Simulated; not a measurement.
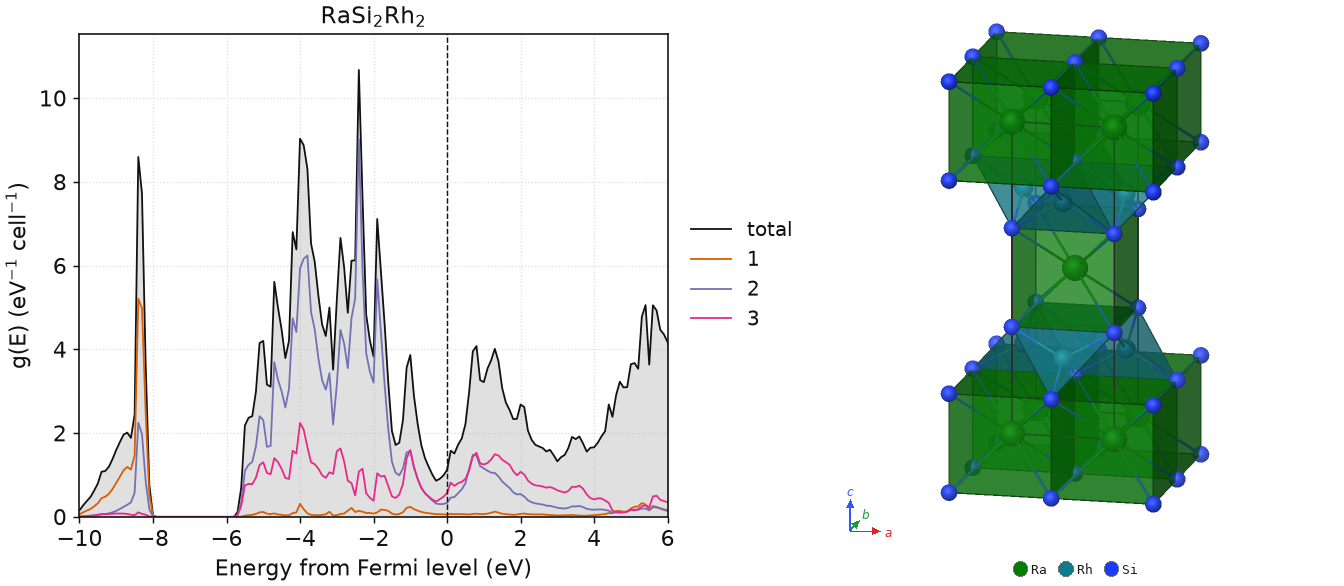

Density of states, beside the structure. Energies are counted from the Fermi level. The partial curves are projected on Löwdin-orthogonalised atomic shells; they sum to less than the total at higher energies, where shells without a projector contribute.

The material is RaSi$_{2}$Rh$_{2}$, space group I4/mmm, 5 atoms in the cell, ThCr2Si2 type.

Method: DFT r2SCAN, scalar-relativistic, plane waves, PAW, no spin polarisation, 6×6×6 k mesh, 600 eV cutoff.

Q: Assign each number in the legend. The candidates: Rh 4d, Si 3p, Si 3s.

A: 1 is Si 3s; 2 is Rh 4d; 3 is Si 3p.

Q: What is the density of states at the Fermi level?

A: It is a metal. The density of states at the Fermi level is about 1.2 per eV and cell (mean within 0.25 eV), or 0.24 per atom.

The structure was built from a prototype or by substitution, so it need not be a known phase. The atoms aren't at rest in this cell (largest force 0.4 eV/Å), so the relaxed material can differ. Spin-orbit coupling is left out, which matters for Ra.

Timing: the r2SCAN single point behind this (5 atoms in its input) took 29 s on 4 threads of Arm Neoverse N1, with a peak memory of 1.4 GiB. Launch command: `dft run input.yaml --threads 4 --pin off --max-ram 8192MiB --backend cpu --events-out ev --progress --plain --runs-dir out`. The host was shared with other jobs. The program was a development build.
